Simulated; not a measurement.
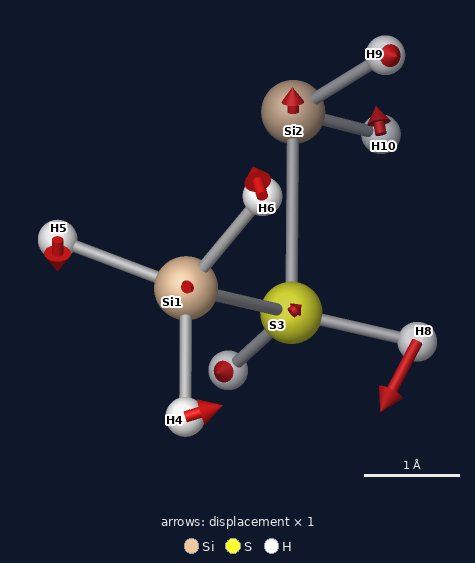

A relaxation of Si$_{2}$H$_{7}$S (charge +1). The starting structure is drawn; red arrows show the displacements, at their true length. The two geometries are superimposed by the best rigid fit.

The picture is a ball-and-stick view, seen from a free direction.

The calculation used RKS PBE-D4/def2-SVP. Set-up: force threshold 0.03 eV/Å; at most 250 steps.

Question: Which element moves most?

Answer: Hydrogen: up to 0.86 Å, against 0.28 Å for silicon.

Question: What did the optimiser do to the structure, and how much energy did it gain?

Answer: Over 18 geometry steps the energy falls by 1.513 eV. Largest force component: 3.2 eV/Å at the start, 0.02 eV/Å at the end. The forces were under the threshold at step 9 (counted from 0), but the run went on from there. The largest move after the best rigid fit is that of an H atom, 0.86 Å. By element the largest moves are H 0.86 Å, Si 0.28 Å, S 0.14 Å. Some distances before and after: S–Si 2.309 → 2.424 Å, H–Si 1.420 → 1.532 Å, H–S 1.360 → 1.422 Å, S–Si 2.353 → 2.338 Å. Among the angles between lasting bonds that change: Si–S–H 101.3° → 145.6°, H–S–H 112.0° → 92.5°, Si–S–H 118.4° → 101.1°. Cost: 28 s on 2 threads of Arm Neoverse V1, with other jobs on the host.
